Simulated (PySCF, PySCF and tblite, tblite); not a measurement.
# C4H10SeSi: a path driven as ring inversion, and NMR exchange, part 3 of 3

PySCF and tblite. Atoms count from 0.

## (16) Single-point energy, minimum 1: PBE0/pcSseg-1 in tetrahydrofuran

Job settings and geometry (Å):

```
{"job": {"kind": "sp", "xc": "PBE0", "basis": "pcSseg-1", "solvent": "tetrahydrofuran", "pop": false}, "charge": 0, "multiplicity": 1}
C      1.409064     0.874904    -0.373966
C      1.612575    -0.583765    -0.000296
Se     0.390254    -1.778041    -0.982758
C     -1.303441    -1.343168    -0.037539
C     -1.284680    -0.018171     0.702123
Si    -0.434607     1.370767    -0.289347
H      2.016094     1.492557     0.291285
H      1.788525     1.037729    -1.383331
H      2.616851    -0.934145    -0.248663
H      1.438393    -0.761988     1.061949
H     -1.513783    -2.179916     0.633695
H     -2.058468    -1.334600    -0.825658
H     -0.770456    -0.137684     1.657664
H     -2.315493     0.246700     0.942650
H     -1.020107     1.450231    -1.630532
H     -0.587771     2.632097     0.442320
```

What it wrote:

```text
coarse grid: 59184 points
cycle   1  E = -2848.5654789102  dE = -5.748e-01  |g| = 7.349e-01  |ddm| = 3.715e+00
cycle   2  E = -2848.5573705429  dE =  8.108e-03  |g| = 5.509e-01  |ddm| = 6.690e-01
cycle   3  E = -2848.6009616453  dE = -4.359e-02  |g| = 1.623e-01  |ddm| = 5.114e-01
cycle   4  E = -2848.6073825764  dE = -6.421e-03  |g| = 3.031e-02  |ddm| = 1.760e-01
cycle   5  E = -2848.6075989687  dE = -2.164e-04  |g| = 7.857e-03  |ddm| = 2.925e-02
cycle   6  E = -2848.6076137282  dE = -1.476e-05  |g| = 1.168e-03  |ddm| = 6.534e-03
cycle   7  E = -2848.6076139891  dE = -2.609e-07  |g| = 3.577e-04  |ddm| = 1.515e-03
final grid: 123552 points
cycle   8  E = -2848.6076303015  dE = -4.012e-08  |g| = 3.988e-04  |ddm| = 1.777e-03
cycle   9  E = -2848.6076302967  dE =  4.763e-09  |g| = 4.624e-04  |ddm| = 8.533e-04
cycle  10  E = -2848.6076303256  dE = -2.889e-08  |g| = 2.948e-05  |ddm| = 4.048e-04
cycle  11  E = -2848.6076303258  dE = -2.242e-10  |g| = 8.050e-06  |ddm| = 3.500e-05
converged SCF energy = -2848.6076303258
```

Wall time 13 s (1 thread of Arm Neoverse V1, shared host); peak memory 0.77 GiB.

This run: HOMO -6.10 eV, LUMO 0.65 eV; dipole 2.16 D.

**Single-point energy, minimum 2: PBE0/pcSseg-1 in tetrahydrofuran**

Job settings and geometry (Å):

```
{"job": {"kind": "sp", "xc": "PBE0", "basis": "pcSseg-1", "solvent": "tetrahydrofuran", "pop": false}, "charge": 0, "multiplicity": 1}
C      1.217430     0.698897    -0.674707
C      1.711623    -0.455065     0.178682
Se     0.618434    -2.096056    -0.008235
C     -1.190049    -1.309920    -0.192715
C     -1.401554    -0.076964     0.666966
Si    -0.417258     1.413360    -0.000964
H      1.991804     1.468492    -0.693593
H      1.098066     0.358387    -1.705090
H      2.716445    -0.774540    -0.108858
H      1.723547    -0.191012     1.238278
H     -1.860822    -2.125091     0.090010
H     -1.342452    -1.088982    -1.251306
H     -1.115805    -0.303034     1.696042
H     -2.469683     0.148566     0.687537
H     -1.153907     2.051556    -1.096612
H     -0.144611     2.345258     1.097881
```

What it wrote:

```text
coarse grid: 59184 points
cycle   1  E = -2848.5666052841  dE = -5.863e-01  |g| = 7.318e-01  |ddm| = 3.686e+00
cycle   2  E = -2848.5593604369  dE =  7.245e-03  |g| = 5.435e-01  |ddm| = 6.468e-01
cycle   3  E = -2848.6015478868  dE = -4.219e-02  |g| = 1.621e-01  |ddm| = 4.934e-01
cycle   4  E = -2848.6079371891  dE = -6.389e-03  |g| = 3.029e-02  |ddm| = 1.698e-01
cycle   5  E = -2848.6081517348  dE = -2.145e-04  |g| = 7.797e-03  |ddm| = 2.852e-02
cycle   6  E = -2848.6081662224  dE = -1.449e-05  |g| = 1.172e-03  |ddm| = 6.357e-03
cycle   7  E = -2848.6081664768  dE = -2.544e-07  |g| = 3.633e-04  |ddm| = 1.483e-03
final grid: 123552 points
cycle   8  E = -2848.6081185649  dE = -1.062e-07  |g| = 4.132e-04  |ddm| = 2.465e-03
cycle   9  E = -2848.6081185642  dE =  6.571e-10  |g| = 4.659e-04  |ddm| = 8.729e-04
cycle  10  E = -2848.6081185885  dE = -2.427e-08  |g| = 2.697e-05  |ddm| = 3.857e-04
cycle  11  E = -2848.6081185887  dE = -1.492e-10  |g| = 1.201e-05  |ddm| = 3.642e-05
converged SCF energy = -2848.6081185887
```

Wall time 13 s (1 thread of Arm Neoverse V1, shared host); peak memory 0.76 GiB.

In short: HOMO -6.06 eV, LUMO 0.62 eV; dipole 1.88 D.

## (17) Single-point energy, saddle of leg 3: PBE0/pcSseg-1 in tetrahydrofuran

Job settings and geometry (Å):

```
{"job": {"kind": "sp", "xc": "PBE0", "basis": "pcSseg-1", "solvent": "tetrahydrofuran", "pop": false}, "charge": 0, "multiplicity": 1}
C      1.233440     0.896331    -0.538815
C      1.724060    -0.508660    -0.200953
Se     0.731097    -1.399183     1.252316
C     -0.968248    -1.442434     0.257514
C     -1.666955    -0.092303     0.241850
Si    -0.446494     1.378116     0.235653
H      1.967960     1.627793    -0.200999
H      1.183061     0.998393    -1.623820
H      1.629199    -1.182031    -1.056641
H      2.768175    -0.513777     0.116173
H     -1.581259    -2.219994     0.717284
H     -0.700289    -1.766347    -0.750927
H     -2.294451    -0.001522     1.129093
H     -2.339392    -0.054422    -0.616670
H     -1.017714     2.459537    -0.576783
H     -0.222190     1.820502     1.615727
```

What it wrote:

```text
coarse grid: 59184 points
cycle   1  E = -2848.5629082266  dE = -5.671e-01  |g| = 7.378e-01  |ddm| = 3.749e+00
cycle   2  E = -2848.5549901880  dE =  7.918e-03  |g| = 5.549e-01  |ddm| = 6.812e-01
cycle   3  E = -2848.5987000285  dE = -4.371e-02  |g| = 1.604e-01  |ddm| = 5.196e-01
cycle   4  E = -2848.6049038470  dE = -6.204e-03  |g| = 3.112e-02  |ddm| = 1.779e-01
cycle   5  E = -2848.6051360447  dE = -2.322e-04  |g| = 7.888e-03  |ddm| = 3.014e-02
cycle   6  E = -2848.6051509010  dE = -1.486e-05  |g| = 1.147e-03  |ddm| = 6.636e-03
cycle   7  E = -2848.6051511617  dE = -2.608e-07  |g| = 3.284e-04  |ddm| = 1.534e-03
final grid: 123552 points
cycle   8  E = -2848.6051239080  dE = -9.455e-08  |g| = 3.737e-04  |ddm| = 2.810e-03
cycle   9  E = -2848.6051239066  dE =  1.367e-09  |g| = 4.261e-04  |ddm| = 8.516e-04
cycle  10  E = -2848.6051239289  dE = -2.232e-08  |g| = 2.272e-05  |ddm| = 3.940e-04
cycle  11  E = -2848.6051239290  dE = -1.146e-10  |g| = 1.066e-05  |ddm| = 3.450e-05
converged SCF energy = -2848.6051239290
```

It took 13 s on 1 thread of Arm Neoverse V1, shared host; peak memory 0.77 GiB.

Key values: HOMO -6.20 eV, LUMO 0.58 eV; dipole 2.14 D.

Single-point energy, minimum 3: PBE0/pcSseg-1 in tetrahydrofuran:

Job settings and geometry (Å):

```
{"job": {"kind": "sp", "xc": "PBE0", "basis": "pcSseg-1", "solvent": "tetrahydrofuran", "pop": false}, "charge": 0, "multiplicity": 1}
C      1.082502     0.688270    -0.750683
C      1.845187    -0.387894    -0.000237
Se     0.692587    -1.670737     0.988786
C     -1.001504    -1.377059     0.024838
C     -1.637476    -0.043941     0.381214
Si    -0.381393     1.390075     0.248759
H      1.788624     1.476421    -1.016392
H      0.708105     0.284654    -1.693335
H      2.475181    -0.980515    -0.668751
H      2.479664     0.054452     0.769896
H     -1.637972    -2.221202     0.299473
H     -0.773451    -1.449923    -1.039741
H     -2.028067    -0.098601     1.397947
H     -2.495409     0.118591    -0.274495
H     -0.966995     2.509354    -0.495378
H      0.081577     1.806836     1.575379
```

What it wrote:

```text
coarse grid: 59184 points
cycle   1  E = -2848.5654740049  dE = -5.747e-01  |g| = 7.349e-01  |ddm| = 3.715e+00
cycle   2  E = -2848.5573792886  dE =  8.095e-03  |g| = 5.509e-01  |ddm| = 6.690e-01
cycle   3  E = -2848.6009544451  dE = -4.358e-02  |g| = 1.623e-01  |ddm| = 5.113e-01
cycle   4  E = -2848.6073725780  dE = -6.418e-03  |g| = 3.033e-02  |ddm| = 1.760e-01
cycle   5  E = -2848.6075892728  dE = -2.167e-04  |g| = 7.859e-03  |ddm| = 2.927e-02
cycle   6  E = -2848.6076040399  dE = -1.477e-05  |g| = 1.168e-03  |ddm| = 6.536e-03
cycle   7  E = -2848.6076043005  dE = -2.606e-07  |g| = 3.573e-04  |ddm| = 1.515e-03
final grid: 123552 points
cycle   8  E = -2848.6076389461  dE = -1.503e-07  |g| = 4.012e-04  |ddm| = 2.965e-03
cycle   9  E = -2848.6076389388  dE =  7.397e-09  |g| = 4.698e-04  |ddm| = 8.510e-04
cycle  10  E = -2848.6076389734  dE = -3.462e-08  |g| = 3.402e-05  |ddm| = 4.062e-04
cycle  11  E = -2848.6076389736  dE = -2.583e-10  |g| = 1.277e-05  |ddm| = 4.435e-05
converged SCF energy = -2848.6076389736
```

Run time: 13 s. Hardware: 1 thread of Arm Neoverse V1, shared host; peak memory 0.77 GiB.

In short: HOMO -6.10 eV, LUMO 0.65 eV; dipole 2.16 D.

## (18) Single-point energy, saddle of leg 4: PBE0/pcSseg-1 in tetrahydrofuran

Job settings and geometry (Å):

```
{"job": {"kind": "sp", "xc": "PBE0", "basis": "pcSseg-1", "solvent": "tetrahydrofuran", "pop": false}, "charge": 0, "multiplicity": 1}
C      1.232156     0.904067    -0.554409
C      1.720297    -0.501717    -0.219321
Se     0.761145    -1.368110     1.270128
C     -0.952583    -1.448338     0.302522
C     -1.662474    -0.104643     0.261618
Si    -0.459238     1.379051     0.200100
H      1.959514     1.634034    -0.198639
H      1.200660     1.013268    -1.639292
H      1.592080    -1.181368    -1.065487
H      2.773782    -0.513515     0.064808
H     -1.552993    -2.217981     0.791351
H     -0.697296    -1.796680    -0.701106
H     -2.277652     0.003894     1.155596
H     -2.348132    -0.095428    -0.587219
H     -1.047612     2.424788    -0.646121
H     -0.241654     1.868678     1.565469
```

What it wrote:

```text
coarse grid: 59184 points
cycle   1  E = -2848.5629533796  dE = -5.672e-01  |g| = 7.378e-01  |ddm| = 3.747e+00
cycle   2  E = -2848.5550986213  dE =  7.855e-03  |g| = 5.547e-01  |ddm| = 6.794e-01
cycle   3  E = -2848.5987511456  dE = -4.365e-02  |g| = 1.602e-01  |ddm| = 5.181e-01
cycle   4  E = -2848.6049363376  dE = -6.185e-03  |g| = 3.111e-02  |ddm| = 1.776e-01
cycle   5  E = -2848.6051685554  dE = -2.322e-04  |g| = 7.880e-03  |ddm| = 3.012e-02
cycle   6  E = -2848.6051833787  dE = -1.482e-05  |g| = 1.145e-03  |ddm| = 6.631e-03
cycle   7  E = -2848.6051836389  dE = -2.602e-07  |g| = 3.274e-04  |ddm| = 1.531e-03
final grid: 123552 points
cycle   8  E = -2848.6051662000  dE = -9.403e-08  |g| = 3.682e-04  |ddm| = 2.602e-03
cycle   9  E = -2848.6051661987  dE =  1.324e-09  |g| = 4.182e-04  |ddm| = 8.286e-04
cycle  10  E = -2848.6051662206  dE = -2.195e-08  |g| = 2.165e-05  |ddm| = 3.873e-04
cycle  11  E = -2848.6051662207  dE = -9.004e-11  |g| = 1.015e-05  |ddm| = 3.289e-05
converged SCF energy = -2848.6051662207
```

Run time: 13 s. Hardware: 1 thread of Arm Neoverse V1, shared host; peak memory 0.77 GiB.

Key values: HOMO -6.20 eV, LUMO 0.58 eV; dipole 2.14 D.

## (19) Kinetics and line shapes

Job settings and geometry (Å):

```
{"job": {"smiles": "C1C[Se]CC[SiH2]1", "charge": 0, "mult": 1, "motion": "ring", "what": "6-membered ring", "atoms": [0, 1, 2, 3, 4, 5], "ring": [0, 1, 2, 3, 4, 5], "study": "path", "level": {"kind": "nmr", "xc": "PBE0", "basis": "pcSseg-1", "solvent": "tetrahydrofuran"}, "fields": [60, 250, 800], "first": 4, "seed": 684, "kind": "path"}, "charge": 0, "multiplicity": 1}
C      1.299697     0.769361    -0.616349
C      1.670595    -0.638468    -0.181589
Se     0.325405    -1.982241    -0.698910
C     -1.147290    -1.316304     0.428462
C     -1.630256     0.064634     0.018127
Si    -0.287313     1.399600     0.228604
H      2.137474     1.432480    -0.388992
H      1.177517     0.783545    -1.701189
H      2.598024    -0.974779    -0.651867
H      1.784299    -0.708378     0.902697
H     -0.784046    -1.326503     1.458705
H     -1.936585    -2.065778     0.329916
H     -2.508817     0.314725     0.617245
H     -1.962540     0.028068    -1.021239
H     -0.723502     2.648531    -0.398260
H     -0.020259     1.580450     1.663228
```

What it wrote:

```text
stationary points (kcal/mol above the start)
  n  kind          group   xTB      DFT    lowest mode
  0  minimum      Cs       0.00     0.00      98.4
  1  saddle       C1       3.84     4.73     -59.3
  2  intermediate C1       2.51     3.09      42.0
  3  intermediate C2       2.16     2.82      42.1
  4  saddle       C1       3.84     4.75     -63.5
  5  intermediate C1       2.51     3.09      41.9
  6  saddle       C1       3.84     4.73     -57.8
  7  minimum      Cs      -0.00     0.00      98.1

GFN2-xTB energies: T/K, barrier G, reaction G (kcal/mol), k forward, k back (1/s)
 150.00     3.82     0.00   5.67e+06   5.72e+06
 200.00     3.88     0.00    1.6e+08   1.61e+08
 250.00     3.97     0.00   1.19e+09   1.19e+09
 298.15     4.07     0.00   4.35e+09   4.37e+09
 350.00     4.19     0.00   1.18e+10   1.18e+10
 400.00     4.33     0.00   2.41e+10   2.42e+10
 500.00     4.64     0.00   6.56e+10   6.58e+10

PBE0/pcSseg-1 + D3(BJ), IEF-PCM tetrahydrofuran energies: T/K, barrier G, reaction G (kcal/mol), k forward, k back (1/s)
 150.00     4.73     0.00   2.82e+05   2.85e+05
 200.00     4.79     0.00   1.68e+07   1.69e+07
 250.00     4.87     0.00   1.96e+08   1.97e+08
 298.15     4.97     0.00   9.61e+08   9.65e+08
 350.00     5.09     0.00   3.26e+09   3.27e+09
 400.00     5.23     0.00   7.83e+09   7.86e+09
 500.00     5.53     0.00   2.67e+10   2.68e+10
```

Barriers by level (kcal/mol; entropies in cal/(mol K)). Zero-point and thermal terms come from xTB in every row. ΔG‡ leaves symmetry out; the rate counts equivalent paths (a factor of 2) and all 3 saddles; effective ΔG‡, where given, is the barrier that would give that rate by Eyring's equation alone:

```
                                          level   ΔE‡  with zero-point   ΔH‡   ΔS‡  ΔG‡ (298 K)  ΔE of reaction  k at 298 K (1/s)  effective ΔG‡
                                       GFN2-xTB  3.84             3.78  3.43  -2.1         4.07            0.00           4.4e+09           4.30
PBE0/pcSseg-1 + D3(BJ), IEF-PCM tetrahydrofuran  4.75             4.68  4.33  -2.1         4.97            0.00           9.6e+08           5.20
```

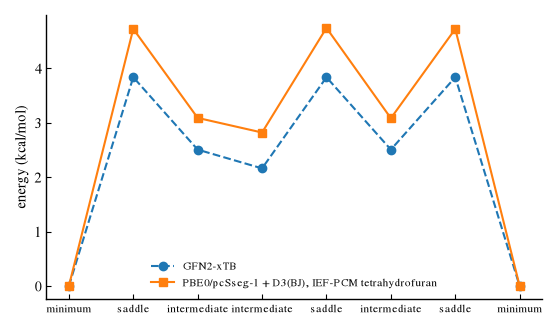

The xTB stationary points, at both levels.

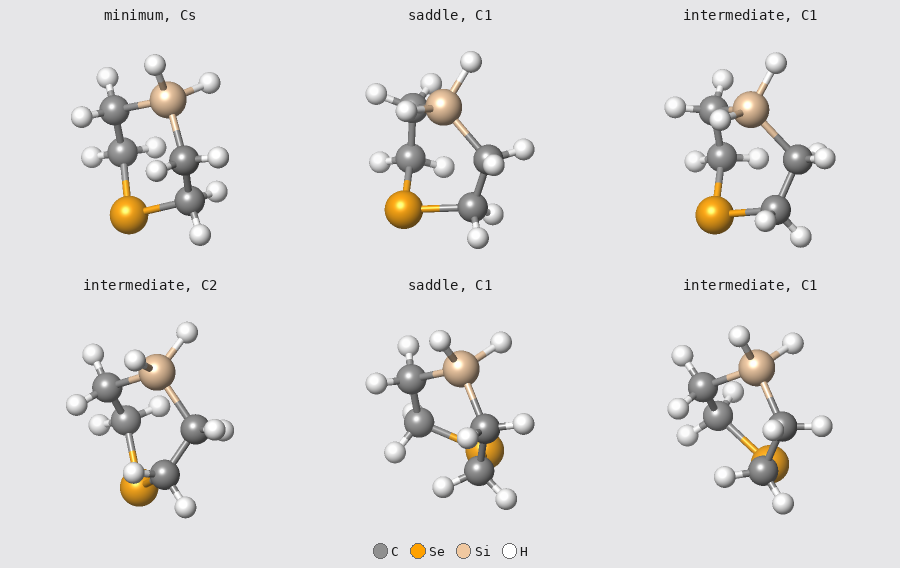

The stationary points in order.

Sites that the driver pairs across this motion, and where their lines would merge (no couplings; faster rotations or exchange between molecules can average them sooner):

```
nucleus          sites: shielding (ppm)  proton frequency (MHz)  spread (Hz)  coalescence (K)  lines at 298 K
     1H  H8, H11: 28.80; H9, H10: 28.57                      60           14               96               1
     1H  H8, H11: 28.80; H9, H10: 28.57                     250           58              102               1
     1H  H8, H11: 28.80; H9, H10: 28.57                     800          184              107               1
     1H  H6, H12: 30.30; H7, H13: 30.37                      60            4               91               1
     1H  H6, H12: 30.30; H7, H13: 30.37                     250           17               97               1
     1H  H6, H12: 30.30; H7, H13: 30.37                     800           54              102               1
     1H          H14: 27.68; H15: 27.61                      60            4               91               1
     1H          H14: 27.68; H15: 27.61                     250           16               97               1
     1H          H14: 27.68; H15: 27.61                     800           53              102               1
```

## (20) Summary of results

The summary covers parts 1 to 3.

| quantity | value |
| --- | --- |
| barrier (PBE0/pcSseg-1 + D3(BJ), IEF-PCM tetrahydrofuran) | ΔE‡ 4.8, ΔG‡(298 K) 5.0 kcal/mol |
| barrier (GFN2-xTB) | ΔE‡ 3.8 kcal/mol |
| rate at 298 K | 9.6e+08 s⁻¹ |
| end of the path | the start, renumbered or mirrored |
| coalescence of 1H H8 | 107 K at 800 MHz |

What this shows: The barrier is 4.8 kcal/mol at the DFT level (xTB: 3.8); with thermal terms and the count of paths the DFT value gives a rate of 9.6e+08 s⁻¹ at 298 K. An error of 1.4 kcal/mol changes that rate tenfold. The 1H lines of H8 and its partners, 184 Hz apart at 800 MHz, merge at 107 K, so by this path alone the exchange at 298 K is fast for them; other paths were not followed. It was not proven that each saddle links the two ends. Low legs of the path were not refined.
